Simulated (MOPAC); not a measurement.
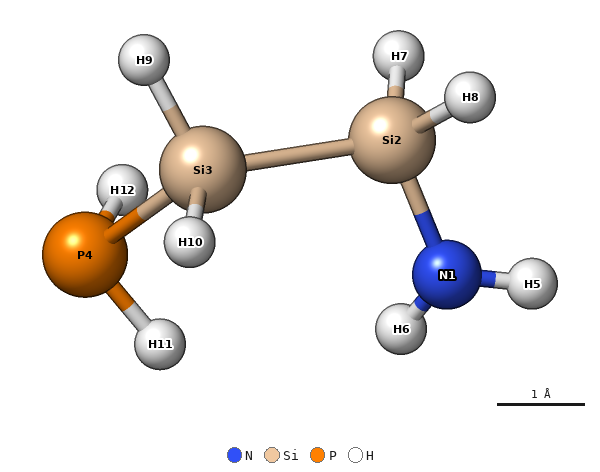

Fig. 1: The input geometry (ball-and-stick view, seen at a tilt; atoms are numbered from 1 in the order of the input).

# Excited-state calculation, with input and output: Si₂PNH₈

- system: Si₂PNH₈
- method: PM3, closed shell, COSMO solvent acetone (MOPAC 23.2.5)

The geometry comes from this level: GFN2-xTB.

Input file (mol.mop):
```
PM3 1SCF C.I.=(2,1) EPS=20.5 MECI AUX(PRECISION=6) T=10M THREADS=1
excited of H8NPSi2
N[SiH2][SiH2]P
N -1.447010 1 1.222760 1 -0.448330 1
Si -0.785250 1 0.503860 1 0.972230 1
Si 1.367790 1 -0.172700 1 0.423590 1
P 1.521400 1 -1.643260 1 -1.268420 1
H -2.326020 1 1.711540 1 -0.398580 1
H -1.374200 1 0.746030 1 -1.332820 1
H -1.596260 1 -0.611430 1 1.508110 1
H -0.844980 1 1.577830 1 1.966220 1
H 2.024470 1 -0.865560 1 1.541770 1
H 2.284040 1 0.903470 1 0.020110 1
H 0.706920 1 -0.935330 1 -2.135260 1
H 0.469100 1 -2.437200 1 -0.848620 1
```

Run as:
```bash
mopac mol.mop
```

Log:
```
MOPAC v23.2.5
PM3 CALCULATION RESULTS

 *  PM3        - The PM3 Hamiltonian to be used
 *  C.I.=(N,M) - 1 DOUBLY FILLED LEVELS USED IN A C.I. INVOLVING 2 M.O.'S
 *  EPS=20.5   - USE COSMO IMPLICIT SOLVATION MODEL
 *  1SCF       - DO 1 SCF AND THEN STOP
 *  THREADS=1  - MULTI-THREADING NOT USED
 *  AUX        - OUTPUT AUXILIARY INFORMATION
 *  MECI       - M.E.C.I. WORKING TO BE PRINTED
PM3 1SCF C.I.=(2,1) EPS=20.5 MECI AUX(PRECISION=6) T=10M THREADS=1
 excited of H8NPSi2
 N[SiH2][SiH2]P
   ATOM   CHEMICAL          X               Y               Z
  NUMBER   SYMBOL      (ANGSTROMS)     (ANGSTROMS)     (ANGSTROMS)

     1       N         -1.44701000  *   1.22276000  *  -0.44833000  *
     2      Si         -0.78525000  *   0.50386000  *   0.97223000  *
     3      Si          1.36779000  *  -0.17270000  *   0.42359000  *
     4       P          1.52140000  *  -1.64326000  *  -1.26842000  *
     5       H         -2.32602000  *   1.71154000  *  -0.39858000  *
     6       H         -1.37420000  *   0.74603000  *  -1.33282000  *
     7       H         -1.59626000  *  -0.61143000  *   1.50811000  *
     8       H         -0.84498000  *   1.57783000  *   1.96622000  *
     9       H          2.02447000  *  -0.86556000  *   1.54177000  *
    10       H          2.28404000  *   0.90347000  *   0.02011000  *
    11       H          0.70692000  *  -0.93533000  *  -2.13526000  *
    12       H          0.46910000  *  -2.43720000  *  -0.84862000  *

          CARTESIAN COORDINATES

    NO.       ATOM           X           Y           Z

     1         N         -1.4470      1.2228     -0.4483
     2        Si         -0.7853      0.5039      0.9722
     3        Si          1.3678     -0.1727      0.4236
     4         P          1.5214     -1.6433     -1.2684
     5         H         -2.3260      1.7115     -0.3986
     6         H         -1.3742      0.7460     -1.3328
     7         H         -1.5963     -0.6114      1.5081
     8         H         -0.8450      1.5778      1.9662
     9         H          2.0245     -0.8656      1.5418
    10         H          2.2840      0.9035      0.0201
    11         H          0.7069     -0.9353     -2.1353
    12         H          0.4691     -2.4372     -0.8486

           Empirical Formula: H8 N Si2 P  =    12 atoms

      MOLECULAR POINT GROUP   :   C1

      RHF CALCULATION, NO. OF DOUBLY OCCUPIED LEVELS = 13

 -------------------------------------------------------------------------------
 PM3 1SCF C.I.=(2,1) EPS=20.5 MECI AUX(PRECISION=6) T=10M THREADS=1
 excited of H8NPSi2
 N[SiH2][SiH2]P

     1SCF WAS SPECIFIED, SO BFGS WAS NOT USED
     SCF FIELD WAS ACHIEVED

                              PM3 CALCULATION

          FINAL HEAT OF FORMATION =         -4.88586 KCAL/MOL =     -20.44243 KJ/MOL
          VAN DER WAALS AREA      =        149.50 SQUARE ANGSTROMS

          DIELECTRIC ENERGY       =         -0.18416 EV
          COSMO AREA              =        149.50 SQUARE ANGSTROMS
          COSMO VOLUME            =        148.58 CUBIC ANGSTROMS

          IONIZATION POTENTIAL    =          8.586092 EV          STATE:   1 SINGLET A
          HOMO LUMO ENERGIES (EV) =         -8.586 -1.687
          NO. OF FILLED LEVELS    =         13
          MOLECULAR WEIGHT        =        109.2147         POINT GROUP:  C1

          MOLECULAR DIMENSIONS (Angstroms)

            Atom       Atom       Distance
            H     9    H     5     5.41601
            H     8    H    11     4.95981
            H    10    H     7     3.79144

          SCF CALCULATIONS        =          2

          WALL-CLOCK TIME         =      0.016 SECONDS
          COMPUTATION TIME        =      0.015 SECONDS

   ATOM   CHEMICAL          X               Y               Z
  NUMBER   SYMBOL      (ANGSTROMS)     (ANGSTROMS)     (ANGSTROMS)

     1       N         -1.44701000  *   1.22276000  *  -0.44833000  *
     2      Si         -0.78525000  *   0.50386000  *   0.97223000  *
     3      Si          1.36779000  *  -0.17270000  *   0.42359000  *
     4       P          1.52140000  *  -1.64326000  *  -1.26842000  *
     5       H         -2.32602000  *   1.71154000  *  -0.39858000  *
     6       H         -1.37420000  *   0.74603000  *  -1.33282000  *
     7       H         -1.59626000  *  -0.61143000  *   1.50811000  *
     8       H         -0.84498000  *   1.57783000  *   1.96622000  *
     9       H          2.02447000  *  -0.86556000  *   1.54177000  *
    10       H          2.28404000  *   0.90347000  *   0.02011000  *
    11       H          0.70692000  *  -0.93533000  *  -2.13526000  *
    12       H          0.46910000  *  -2.43720000  *  -0.84862000  *

                             CARTESIAN COORDINATES

   1    N       -1.447010000     1.222760000    -0.448330000
   2   Si       -0.785250000     0.503860000     0.972230000
   3   Si        1.367790000    -0.172700000     0.423590000
   4    P        1.521400000    -1.643260000    -1.268420000
   5    H       -2.326020000     1.711540000    -0.398580000
   6    H       -1.374200000     0.746030000    -1.332820000
   7    H       -1.596260000    -0.611430000     1.508110000
   8    H       -0.844980000     1.577830000     1.966220000
   9    H        2.024470000    -0.865560000     1.541770000
  10    H        2.284040000     0.903470000     0.020110000
  11    H        0.706920000    -0.935330000    -2.135260000
  12    H        0.469100000    -2.437200000    -0.848620000

           Empirical Formula: H8 N Si2 P  =    12 atoms

      MOLECULAR POINT GROUP   :   C1

                  EIGENVALUES
 -28.00503 -25.92834 -16.12761 -15.66264 -15.06147 -13.79649 -12.74689 -12.00505
 -11.06844 -10.99916 -10.24258  -8.97496  -8.58609  -1.68706  -0.63069   0.98047
   1.20233   1.25241   1.41799   1.68202   1.98090   2.30442   4.87542   5.79839

              NET ATOMIC CHARGES AND DIPOLE CONTRIBUTIONS

  ATOM NO.   TYPE          CHARGE      No. of ELECS.   s-Pop       p-Pop
    1          N          -0.224288        5.2243     1.39071     3.83358
    2         Si           0.429199        3.5708     0.98211     2.58869
    3         Si           0.280922        3.7191     1.03790     2.68118
    4          P           0.084804        4.9152     1.71867     3.19652
    5          H           0.056135        0.9439     0.94387
    6          H           0.052429        0.9476     0.94757
    7          H          -0.154749        1.1547     1.15475
    8          H          -0.128035        1.1280     1.12804
    9          H          -0.130593        1.1306     1.13059
   10          H          -0.128236        1.1282     1.12824
   11          H          -0.069784        1.0698     1.06978
   12          H          -0.067803        1.0678     1.06780
 DIPOLE           X         Y         Z       TOTAL
 POINT-CHG.     0.072     0.046    -0.219     0.235
 HYBRID        -2.630     0.307     0.481     2.691
 SUM           -2.558     0.353     0.262     2.595

          ATOMIC ORBITAL ELECTRON POPULATIONS

     Atom    s        px        py        pz
    1  N   1.39071   1.32811   1.46167   1.04379
    2 Si   0.98211   0.90869   0.86816   0.81184
    3 Si   1.03790   0.94074   0.87076   0.86968
    4  P   1.71867   1.18983   1.00618   1.00051
    5  H   0.94387
    6  H   0.94757
    7  H   1.15475
    8  H   1.12804
    9  H   1.13059
   10  H   1.12824
   11  H   1.06978
   12  H   1.06780

          MULTI-ELECTRON CONFIGURATION INTERACTION CALCULATION

          COMPONENT OF SPIN  =  0.0

           NO OF CONFIGURATIONS CONSIDERED = 4

 CONFIGURATIONS CONSIDERED IN C.I.
 M.O. NUMBER :        13  14
          ENERGY

              1        1   0
          0.0000       1   0

              2        1   0
          2.5687       0   1

              3        0   1
          2.5687       1   0

              4        0   1
          6.8211       0   1

  STATE       ENERGY (EV)        Q.N.  SPIN   SYMMETRY              POLARIZATION
         ABSOLUTE     RELATIVE                                X           Y           Z

    1+   -0.004764    0.000000     1+  SINGLET     A
    2     2.289611    2.294375     1   TRIPLET     A
    3     2.649003    2.653768     2   SINGLET     A         0.2959      0.2275      0.1283
    4     6.429859    6.434624     3   SINGLET     A         0.0002      0.0002      0.0001
           The "+" symbol indicates the root used.

 *                    *
 * JOB ENDED NORMALLY *
 *                    *

 TOTAL JOB TIME:             0.03 SECONDS

 == MOPAC DONE ==
```

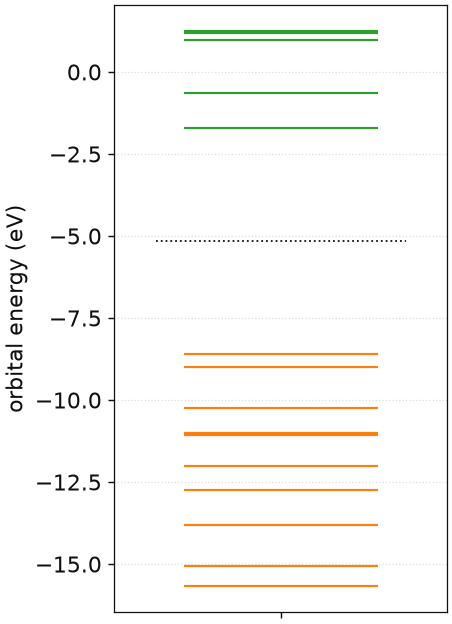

Fig. 2: Orbital energies near the frontier; the dotted line parts filled from empty levels, and levels within 0.02 eV of each other stand side by side. Highest filled −8.59 eV, lowest empty −1.69 eV, 6.90 eV apart.

Summary:

| quantity | value |
| --- | --- |
| outcome | converged |
| heat of formation | −4.89 kcal/mol |
| basis functions | 24 |
| HOMO | −8.59 eV |
| LUMO | −1.69 eV |
| dipole moment | 2.60 D |
| hardware | 1 thread of Arm Neoverse N1, 98 GiB of memory available, shared host |
| peak memory | 0.12 GiB |

Remarks:

MOPAC's energies along a path are heats of formation.
